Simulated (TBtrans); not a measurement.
# Conductance against thickness: layers of 1T-PtSe₂ between La(111) leads, the lead typed as fcc

Runs of layers of 1T-PtSe₂ between La(111) leads, the lead typed as fcc, by PBE in SIESTA and TBtrans, DZP basis; each point is a run of its own. Spin–orbit coupling is left out. Both spins are treated alike.

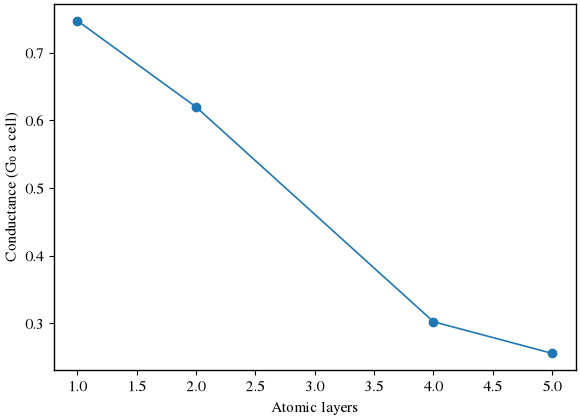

With one layer the conductance is 0.747 G₀ a cell, with five it is 0.255.

| Atomic layers | Conductance (G₀ a cell) |
| --- | --- |
| 1 | 0.747 |
| 2 | 0.620 |
| 4 | 0.302 |
| 5 | 0.255 |

Unless a measurement is named, the values are calculated.

Measured cost of this study's runs, whether or not they are used above (TBtrans, transmission, PBE, k-mesh 8×8×2, basis DZP, transverse mesh 14×14), all on 4 MPI ranks of Intel Xeon 6975P-C (Granite Rapids), shared host:

| formula | atoms | wall time |
| --- | --- | --- |
| La12PtSe2 | 15 | 19 s |
| La6PtSe2 | 18 | 21 s |
| La3PtSe2 | 24 | 23 s |
| La12Pt5Se10 | 27 | 24 s |

Each time is that of one step. Some steps read the files of earlier runs, which need not all be listed here.
